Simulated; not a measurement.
Geometry relaxation, with input and output: Ga₅P (part 1 of 3)

Ga₅P (P6/mmm, 6 atoms in the cell), computed with DFT, r2SCAN, plane waves, PAW, spin-polarised.

The structure is a generated one, with these elements put on the sites of a known structure type; it need not be a known phase. Figures and captions count atoms from 1; the log counts them from 0 in places.

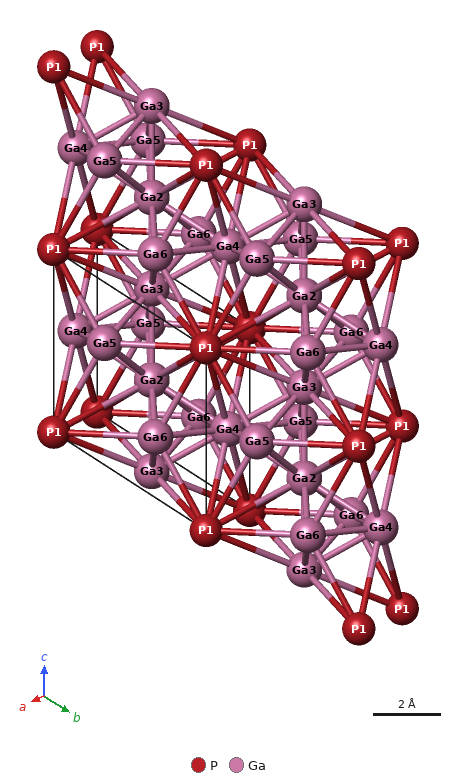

The starting structure (ball-and-stick view of the reduced cell, repeated 1 × 2 × 2, seen slightly off an axis; atoms are numbered from 1 in the order of the input).

**The input**
```yaml
crystal:
  lattice:
    - [2.76461, 4.78844, 0.0]
    - [-2.76461, 4.78844, 0.0]
    - [0.0, 0.0, 4.329493]
  atoms:
    - { symbol: P, position: [0.0, 0.0, 0.0] }
    - { symbol: Ga, position: [0.5, 0.5, 0.5] }
    - { symbol: Ga, position: [0.5, 0.0, 0.5] }
    - { symbol: Ga, position: [0.0, 0.5, 0.5] }
    - { symbol: Ga, position: [0.3333, 0.3334, 0.0] }
    - { symbol: Ga, position: [0.6666, 0.6667, 0.0] }
  symmetry: { tolerance: 0.0003 }
kpoints:
  mp_grid: { grid: [4, 4, 4], shift: [0, 0, 0] }
magnetization:
  spin_polarized: true
scf:
  occupations: { method: cold, width: 0.0349 }
  lower_state_search: standard
  mixing: { algorithm: msr1, beta: 0.9 }
hamiltonian:
  pseudopotentials: { kind: paw }
  xc: r2scan
basis:
  ecutwfc: 500
output:
  forces: true
  stress: true
  eigenvalues: true
  write_density: true
  write_potential: true
  elf: true
  volumetric_format: npy
relax:
  max_steps: 40
  cell: {}
```

Run on 1 thread of Intel Xeon (Sapphire Rapids), 64 GiB of memory available, shared host.

Run as:
```bash
dft run input.yaml --threads 1 --pin off --max-ram 2560MiB --backend cpu --events-out ev --progress --plain --runs-dir out
```

**Output**
```
Warning: the atoms were moved onto the symmetric positions of the space group found under crystal.symmetry.tolerance 3.0e-4 (fractional; no operation is sought that the atoms, as they stand in a round, miss by more than twice it, and no atom is moved by as much as it), and the run uses the moved positions. Before a round's move an operation carried an atom to 4.61e-4 Å from where it should land, the largest such distance. Atom 4 (counting from 0) moved farthest, by 3.19e-4 Å; the longest move in fractions of the cell, of whichever atom, is 0.24 of the tolerance, in 1 round. To run the atoms as typed, lower crystal.symmetry.tolerance until the operations that they miss are no longer found, or set crystal.symmetry.detect: false (a key that needs symmetry detection or time reversal refuses this as the deck is read). The positions used, in the order of the run's atom list: position: [2.3130775723620434e-17, 6.511989298491061e-18, 0.0]; position: [0.5, 0.5, 0.5]; position: [0.5, 2.810116505810867e-17, 0.5]; position: [4.62479989200848e-18, 0.5, 0.5]; position: [0.3333333333333333, 0.3333333333333333, 0.0]; position: [0.6666666666666666, 0.6666666666666666, 0.0]; The lattice was moved too: crystal.lattice keeps the space group found at crystal.symmetry.tolerance 3.0e-4 only nearly: the operation that it misses by the most changes a squared length by the fraction 1.80e-6. The run uses the lattice that is a stretch of the typed one, with no rotation, onto the one that keeps every operation to a double's rounding (on a very oblique basis the stretch itself rounds by more); the deck's lattice vector that moved farthest moved by 2.88e-6 Å. To run the lattice as typed, set crystal.symmetry.tolerance under 1.80e-6, the least fraction by which an operation that the lattice misses changes a squared length (the same key also sets how far an atom may lie from its image, so lowering it can lose operations that the atoms keep only within it), or set crystal.symmetry.detect: false, as for the atoms. crystal.lattice made exact, in Å and degrees: [[2.7646085614995597, 4.788442491557145, 0.0], [-2.7646085614995597, 4.788442491557145, 0.0], [0.0, 0.0, 4.329493]]. Pasted over the deck's crystal.lattice, beside positions in fractional coordinates, it runs the same cell (given as lengths and angles, that cell in the form's own orientation, a rigid turn of the misfit's size from the one run here, for which a checkpoint.post_process_only pass over this run's state can be refused: where this run relaxes nothing, give such a pass this deck's own crystal.lattice, as typed; behind a relaxation, as crystal.lattice, the state's own cell, identity.cell in its checkpoint.json), and a matrix so pasted ends this notice, except on a very skew basis of the lattice, where the rounding of the pasted numbers themselves can read as a misfit: the cell is then moved again, and that move is told again. The lattice as run is in this notice's lattice.as_run_ang field (Run.prep()["deck_notices"] in Python, the deck_notice line of an events file, deck_notices of dft run --dry-run=json, or deck_notices in record.json in the deck's checkpoint.write directory).
Engine: dft, x86_64-unknown-linux-gnu
Pseudopotentials: kind: paw
Pseudopotential: P, paw, valence charge 5, recommended cutoff 500 eV (meta_gga), P.paw
Pseudopotential: Ga, paw, valence charge 13, recommended cutoff 500 eV (meta_gga), Ga.paw
Functional definition: r2SCAN
  parameter k0 = 0.174
  parameter k1 = 0.065
  parameter a1 = 4.9479
  exchange = r2scan_x(k0 = k0, k1 = k1, a1 = a1)
  correlation = r2scan_c
Crystal: 6 atoms, lattice volume = 114.629 Å³
Basis set: ecut = 500 eV, 2889 PW (Γ), exchange–correlation on 180×180×128 points (64 copies of the dense FFT grid, shifted against one another)
Bands: 42, of which v1, the nominal top of the filled ones, is band 35 counted from 1 (34 counted from 0)
Symmetry: 24 space group operations
Space group: P6/mmm (ITA 191), of the structure as read, at distance tolerance 1.5e-3 Å
k-points: 12 of 64
Non-local potential: P, projectors of the file, l = 0: 2, l = 1: 2, l = 2: 2
Non-local potential: Ga, projectors of the file, l = 0: 2, l = 1: 2, l = 2: 3, l = 3: 1
PAW form: soft (Blöchl's): semilocal exchange-correlation on the pseudo side does not see the compensation charge
PAW frozen core: P, regenerated for the run's functional (the file was generated under x = pbe(κ = 0.804, μ = 0.2195149727645171), c = pbe(β = 0.06672455060314922))
PAW frozen core: Ga, regenerated for the run's functional (the file was generated under x = pbe(κ = 0.804, μ = 0.2195149727645171), c = pbe(β = 0.06672455060314922))
PAW one-centre angular grid: P, 302 points (default); XC on 160 Gauss nodes
PAW one-centre angular grid: Ga, 590 points (default); XC on 160 Gauss nodes
Initial density: superposition of atomic densities (chi_scale 0.1, normalization cell, long waves kept (reshape's long-wave potential 0.01 eV rms))
Initial wavefunctions: pseudopotential atomic-orbital guess
Functional: x = r2scan, c = r2scan; τ floored in thin density (d = 2e-4 eV/Å³)
iter 1 solved again at ethr=2.55e-3 eV; its pass at ethr=3.10e-3 eV (dr2=1.78e0 eV) is discarded
SCF iter   1: F=—  HF=-19707.688008 eV  |F-HF|=—  |Δ(HF+E_count)|=         —  Δρ=1.39e-2 (↑1.39e-2 ↓1.39e-2)  dr2=1.79e0  dr2_τ=4.17e-3  dr2_m=0.00e0  M=0.000 μB ∫|m|=0.000 μB  β_m=0.90  ethr=2.55e-3  ⟨swp⟩=1.0  Hψ=2522  notcnv=0
preconditioner: auto → Resta (q_TF=auto, 2.513 Å⁻¹)  ε∞=4.7  [insulator: Δε(μ)=0.040 eV  Ē_g=15.101 eV  σ=0.035 eV  W_gap=0.74  n_scr=26 (ndim 8)  ℏωp=29.0 eV  f_vac=0.000  D(μ)=7.98/eV (n_scr^D=82)  ε∞_Penn≈4.7]
spin=Collinear: Resta preconditioning applied to the charge; magnetization (m = ρ↑ − ρ↓) channel mixes plain (no charge-response kernel on spin).
SCF iter   2: F=—  HF=-19707.811876 eV  |F-HF|=—  |Δ(HF+E_count)|=   1.24e-1  S|Δr|=    0.00e0  Δρ=9.81e-3 (↑9.81e-3 ↓9.81e-3)  dr2=1.36e0  dr2_τ=1.01e-2  dr2_m=0.00e0  M=0.000 μB ∫|m|=0.000 μB  β_m=0.74  ethr=2.55e-3  ⟨swp⟩=3.1  Hψ=767  notcnv=0
SCF iter   3: F=—  HF=-19707.552554 eV  |F-HF|=—  |Δ(HF+E_count)|=   2.59e-1  S|Δr|=    0.00e0  Δρ=3.19e-3 (↑3.19e-3 ↓3.19e-3)  dr2=3.02e-2  dr2_τ=1.06e-4  dr2_m=0.00e0  M=0.000 μB ∫|m|=0.000 μB  β_m=0.87  ethr=1.94e-3  ⟨swp⟩=2.2  Hψ=710  notcnv=0  defer=24
SCF iter   4: F=—  HF=-19707.565976 eV  |F-HF|=—  |Δ(HF+E_count)|=   1.34e-2  S|Δr|=    0.00e0  Δρ=1.18e-3 (↑1.18e-3 ↓1.18e-3)  dr2=9.29e-3  dr2_τ=3.95e-5  dr2_m=0.00e0  M=0.000 μB ∫|m|=0.000 μB  β_m=0.68  ethr=4.32e-5  ⟨swp⟩=2.0  Hψ=969  notcnv=0  defer=26
SCF iter   5: F=—  HF=-19707.560242 eV  |F-HF|=—  |Δ(HF+E_count)|=   5.73e-3  S|Δr|=    0.00e0  Δρ=4.38e-4 (↑4.38e-4 ↓4.38e-4)  dr2=2.00e-3  dr2_τ=4.46e-6  dr2_m=0.00e0  M=0.000 μB ∫|m|=0.000 μB  β_m=0.80  ethr=1.33e-5  ⟨swp⟩=2.0  Hψ=955  notcnv=0  defer=26
SCF iter   6: F=—  HF=-19707.560384 eV  |F-HF|=—  |Δ(HF+E_count)|=   1.41e-4  S|Δr|=    0.00e0  Δρ=2.28e-4 (↑2.28e-4 ↓2.28e-4)  dr2=8.35e-4  dr2_τ=1.48e-6  dr2_m=0.00e0  M=0.000 μB ∫|m|=0.000 μB  β_m=0.90  ethr=2.85e-6  ⟨swp⟩=2.0  Hψ=592  notcnv=0  defer=26
SCF iter   7: F=—  HF=-19707.560300 eV  |F-HF|=—  |Δ(HF+E_count)|=   8.39e-5  S|Δr|=    0.00e0  Δρ=5.56e-5 (↑5.56e-5 ↓5.56e-5)  dr2=3.91e-5  dr2_τ=2.71e-8  dr2_m=0.00e0  M=0.000 μB ∫|m|=0.000 μB  β_m=0.95  ethr=1.19e-6  ⟨swp⟩=1.9  Hψ=510  notcnv=0  defer=26
SCF iter   8: F=—  HF=-19707.560303 eV  |F-HF|=—  |Δ(HF+E_count)|=   3.33e-6  S|Δr|=    0.00e0  Δρ=1.62e-5 (↑1.62e-5 ↓1.62e-5)  dr2=1.93e-6  dr2_τ=3.19e-9  dr2_m=0.00e0  M=0.000 μB ∫|m|=0.000 μB  β_m=0.78  ethr=5.58e-8  ⟨swp⟩=3.0  Hψ=923  notcnv=0  defer=26
SCF iter   9: F=—  HF=-19707.560302 eV  |F-HF|=—  |Δ(HF+E_count)|=   5.21e-7  S|Δr|=    0.00e0  Δρ=5.75e-6 (↑5.75e-6 ↓5.75e-6)  dr2=1.49e-7  dr2_τ=1.01e-9  dr2_m=0.00e0  M=0.000 μB ∫|m|=0.000 μB  β_m=0.73  ethr=2.76e-9  ⟨swp⟩=2.0  Hψ=900  notcnv=0  defer=26
SCF iter  10: F=-19707.560302 eV  HF=-19707.560302 eV  |F-HF|=1.04e-8  |Δ(HF+E_count)|=   3.92e-8  S|Δr|=    0.00e0  Δρ=2.13e-6 (↑2.13e-6 ↓2.13e-6)  dr2=3.65e-8  dr2_τ=5.26e-11  dr2_m=0.00e0  M=0.000 μB ∫|m|=0.000 μB  ethr=1.43e-10  ⟨swp⟩=3.0  Hψ=1336  notcnv=0
SCF 1 converged in 10 iterations: F = -19707.560302 eV  dr2 = 3.65e-8
  greatest PAW one-centre occupation: 0.994 electrons in one spin orbital (limit 2), on the Ga atom at site 5 (counted from 0), in its partial waves of l = 2
the input gives no starting moments: this run first made a single point of its starting geometry. This run's own SCFs start from that state's density, with no starting moments from it.
Initial density: read from a saved state, or passed on in memory by an earlier SCF of this step, an earlier step, the calling program or the single point that the run made first
Stability of the state it starts from, as read at its close in the collinear treatment: not read, because cold or Methfessel-Paxton smearing, or corrected tetrahedra, fill the levels in a way that the test cannot read (fill_not_monotonic); nothing settles its magnetic order
iter 1 solved again at ethr=1.68e-7 eV; its pass at ethr=3.10e-3 eV (dr2=1.17e-4 eV) is discarded
SCF iter   1: F=—  HF=-19707.560303 eV  |F-HF|=—  |Δ(HF+E_count)|=         —  Δρ=2.23e-6 (↑2.23e-6 ↓2.23e-6)  dr2=3.67e-8  dr2_τ=5.82e-11  dr2_m=0.00e0  M=0.000 μB ∫|m|=0.000 μB  β_m=0.90  ethr=1.68e-7  ⟨swp⟩=3.3  Hψ=3236  notcnv=0
eigensolver tolerance schedule: the retry pair's looser diagonalisation over-reported the residual by 3196.75 of it (diagonalisation noise at 0.21 of the residual, at the tolerance the schedule requests for it); recorded, not acted on — ethr = c·dr2/N_el stays at c = 1.0e-1
preconditioner: auto → Kerker (q_TF=auto, 2.513 Å⁻¹)  [metal: Δε(μ)=0.030 eV  Ē_g=15.215 eV  σ=0.035 eV  W_gap=0.39  n_scr=26 (ndim 8)  ℏωp=29.0 eV  f_vac=0.000  D(μ)=9.60/eV (n_scr^D=118)]
spin=Collinear: Kerker preconditioning applied to the charge; magnetization (m = ρ↑ − ρ↓) channel mixes plain (no charge-response kernel on spin).
SCF iter   2: F=—  HF=-19707.560303 eV  |F-HF|=—  |Δ(HF+E_count)|=   9.09e-7  S|Δr|=    0.00e0  Δρ=1.72e-6 (↑1.72e-6 ↓1.72e-6)  dr2=9.61e-9  dr2_τ=1.23e-10  dr2_m=0.00e0  M=0.000 μB ∫|m|=0.000 μB  β_m=0.81  ethr=5.25e-11  ⟨swp⟩=11.2  Hψ=3825  notcnv=0
SCF iter   3: F=-19707.560303 eV  HF=-19707.560303 eV  |F-HF|=2.76e-10  |Δ(HF+E_count)|=   1.72e-9  S|Δr|=    0.00e0  Δρ=5.67e-7 (↑5.67e-7 ↓5.67e-7)  dr2=2.15e-9  dr2_τ=5.80e-12  dr2_m=0.00e0  M=0.000 μB ∫|m|=0.000 μB  ethr=1.37e-11  ⟨swp⟩=4.8  Hψ=3003  notcnv=0
SCF 2 converged in 3 iterations: F = -19707.560303 eV  dr2 = 2.15e-9
[... from here on the iterations of each SCF are left out, up to the last one ...]
relax step   1: F+E_penalty+E_count = -19707.56030251 eV  Δ(F+E_penalty+E_count) = +0.000e0 eV  max|allowed force component| = 2.255e-17 eV/Å  Δτ_max = 0.0000 Å  P = +1.000 GPa  Ω = 114.629 Å³  (3 SCF iters, dr2 threshold 1.00e-7 eV, accepted)
Crystal: 6 atoms, lattice volume = 115.923 Å³
Basis set: ecut = 500 eV, 2879 PW (Γ), exchange–correlation on 180×180×128 points (64 copies of the dense FFT grid, shifted against one another)
Initial density: handed on by an earlier stage of this run
Initial wavefunctions: those handed on with the density
preconditioner: auto → Kerker (q_TF=auto, 2.508 Å⁻¹)  [metal: Δε(μ)=0.023 eV  Ē_g=15.175 eV  σ=0.035 eV  W_gap=0.40  n_scr=26 (ndim 8)  ℏωp=28.9 eV  f_vac=0.000  D(μ)=12.92/eV (n_scr^D=162)]
spin=Collinear: Kerker preconditioning applied to the charge; magnetization (m = ρ↑ − ρ↓) channel mixes plain (no charge-response kernel on spin).
SCF 3 converged in 7 iterations: F = -19707.590668 eV  dr2 = 2.23e-7
relax step   2: F+E_penalty+E_count = -19707.59066827 eV  Δ(F+E_penalty+E_count) = -3.037e-2 eV  max|allowed force component| = 2.043e-17 eV/Å  Δτ_max = 0.0000 Å  P = -0.068 GPa  Ω = 115.923 Å³  energy of the carried Pulay correction = -4.663e-4 eV  (7 SCF iters, dr2 threshold 6.00e-7 eV, accepted)
Crystal: 6 atoms, lattice volume = 114.993 Å³
Basis set: ecut = 500 eV, 2885 PW (Γ), exchange–correlation on 180×180×128 points (64 copies of the dense FFT grid, shifted against one another)
preconditioner: auto → Resta (q_TF=auto, 2.512 Å⁻¹)  ε∞=4.6  [insulator: Δε(μ)=0.058 eV  Ē_g=15.184 eV  σ=0.035 eV  W_gap=0.67  n_scr=26 (ndim 8)  ℏωp=29.0 eV  f_vac=0.000  D(μ)=2.68/eV (n_scr^D=20)  ε∞_Penn≈4.6]
spin=Collinear: Resta preconditioning applied to the charge; magnetization (m = ρ↑ − ρ↓) channel mixes plain (no charge-response kernel on spin).
SCF 4 converged in 7 iterations: F = -19707.652154 eV  dr2 = 4.50e-7
relax step   3: F+E_penalty+E_count = -19707.65215438 eV  Δ(F+E_penalty+E_count) = -6.149e-2 eV  max|allowed force component| = 9.252e-18 eV/Å  Δτ_max = 0.0000 Å  P = -0.358 GPa  Ω = 114.993 Å³  energy of the carried Pulay correction = -2.070e-4 eV  (7 SCF iters, dr2 threshold 6.00e-7 eV, accepted)
Crystal: 6 atoms, lattice volume = 113.833 Å³
preconditioner: auto → Resta (q_TF=auto, 2.516 Å⁻¹)  ε∞=4.7  [insulator: Δε(μ)=0.072 eV  Ē_g=15.197 eV  σ=0.035 eV  W_gap=0.74  n_scr=26 (ndim 8)  ℏωp=29.1 eV  f_vac=0.001  D(μ)=2.66/eV (n_scr^D=20)  ε∞_Penn≈4.7]
spin=Collinear: Resta preconditioning applied to the charge; magnetization (m = ρ↑ − ρ↓) channel mixes plain (no charge-response kernel on spin).
preconditioner: auto → Kerker (q_TF=auto, 2.516 Å⁻¹)  [metal: Δε(μ)=0.021 eV  Ē_g=15.180 eV  σ=0.035 eV  W_gap=0.31  n_scr=26 (ndim 8)  ℏωp=29.1 eV  f_vac=0.002  D(μ)=5.74/eV (n_scr^D=46)]
spin=Collinear: Kerker preconditioning applied to the charge; magnetization (m = ρ↑ − ρ↓) channel mixes plain (no charge-response kernel on spin).
SCF 5 converged in 7 iterations: F = -19707.690930 eV  dr2 = 1.96e-7
relax step   4: F+E_penalty+E_count = -19707.69092983 eV  Δ(F+E_penalty+E_count) = -3.878e-2 eV  max|allowed force component| = 9.252e-18 eV/Å  Δτ_max = 0.0000 Å  P = -0.094 GPa  Ω = 113.833 Å³  energy of the carried Pulay correction = +1.350e-4 eV  (7 SCF iters, dr2 threshold 6.00e-7 eV, accepted)
Crystal: 6 atoms, lattice volume = 113.663 Å³
preconditioner: auto → Resta (q_TF=auto, 2.517 Å⁻¹)  ε∞=4.7  [insulator: Δε(μ)=0.052 eV  Ē_g=15.197 eV  σ=0.035 eV  W_gap=0.67  n_scr=26 (ndim 8)  ℏωp=29.1 eV  f_vac=0.002  D(μ)=3.46/eV (n_scr^D=20)  ε∞_Penn≈4.7]
spin=Collinear: Resta preconditioning applied to the charge; magnetization (m = ρ↑ − ρ↓) channel mixes plain (no charge-response kernel on spin).
SCF 6 converged in 6 iterations: F = -19707.691061 eV  dr2 = 2.68e-8
```

Timing: the run behind this (6 atoms in its input) took 59 s (wall time) on one thread of Intel Xeon Platinum 8488C (Sapphire Rapids). The machine was shared, so the time is rough. The program was a development build.
